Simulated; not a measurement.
# Te on Ta(100): the work function

The potential energy of an electron, averaged over planes parallel to the surface, for a clean slab of Ta(100) and one with Te on its upper face (RPBE). Zero is each slab's Fermi level.

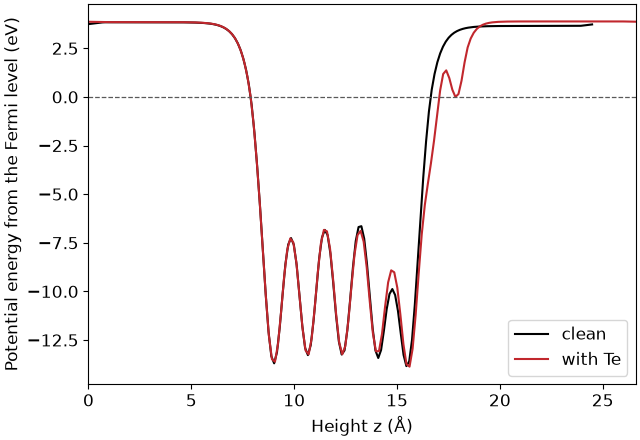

There is one Te atom to 21.9 Å² of surface. Te raises the work function of the covered face from 3.65 to 3.88 eV; the bare lower face of the same slab stays at 3.85 eV. A rise means that the layer carries a dipole with its negative end outwards, of 0.03 e Å for each adsorbate. The slopes at the cell's edges are the counter-step of the dipole correction.

Values given without a source come from calculations.

What the underlying runs cost (RPBE, cutoff 420 eV), all on 4 threads of Arm Neoverse V2, shared host:

| run | formula | atoms | k-mesh | wall time |
| --- | --- | --- | --- | --- |
| relaxation of atoms | Ta | 5 | 9×9×1 | 12 s |
| relaxation of atoms and DOS | Ta10Te | 22 | 5×5×1 | 4.1 min |
